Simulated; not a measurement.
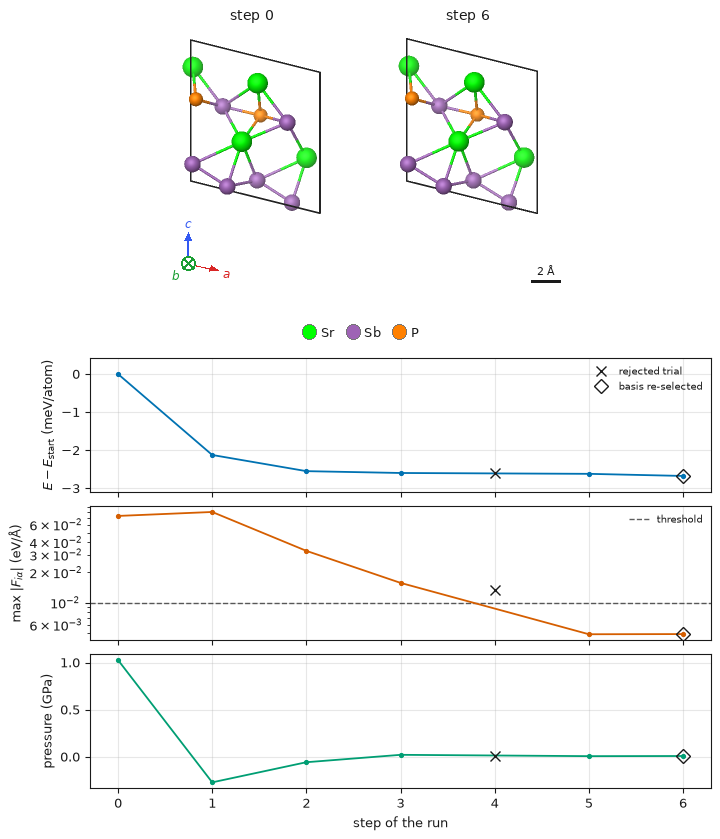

First and last geometry of a relaxation of crystalline Sr$_{2}$Sb$_{3}$P (built on the Hg2I3Br-8 type type), with the history of the run. A ball-and-stick model of the conventional cell (2 times the calculation's cell), seen along the b axis. Lengths and directions refer to the drawn axes.

The calculation used DFT, r2SCAN+rVV10, plane waves, PAW. Set-up: plane-wave cutoff 500 eV; k-point mesh 6 × 6 × 4; occupations fermi dirac; smearing width 0.03 eV; no spin polarisation; cell and atoms relaxed; force threshold 0.01 eV/Å; at most 120 steps.

Read the history and describe the run.

It converged. The energy falls by 2.7 meV per atom in 4 accepted moves (6 points after the start). The largest force component goes from 0.073 to 0.0049 eV/Å. The pressure goes from 1.03 to 0.01 GPa. The line search rejected the trial step at point 4 of the run. At 1 point the geometry stayed and the basis and grid were re-selected for the new cell (energy shift of 0.1 meV per atom at most each time). The atom that moves furthest relative to the cell is a Sb atom (0.031 Å along [−2 0 −1]). By element the largest moves are Sb 0.031 Å, Sr 0.022 Å, P 0.008 Å. The drawn cell changes as follows: a 9.405 → 9.497 Å (+1.0 %), b 4.053 → 4.076 Å (+0.6 %), c 9.937 → 10.025 Å (+0.9 %), β 104.0° → 103.9°; the volume changes by +2.5 %. Some distances before and after: Sb–Sr 3.825 → 3.915 Å, Sb–Sr 3.482 → 3.534 Å, Sb–Sr 3.406 → 3.451 Å, P–Sb 2.815 → 2.854 Å. The space group stays Cm (No. 8). The run took 4.4 min on 2 threads of AMD EPYC 7R13 Processor (Zen 3), on a shared host, peak memory 1.6 GiB.
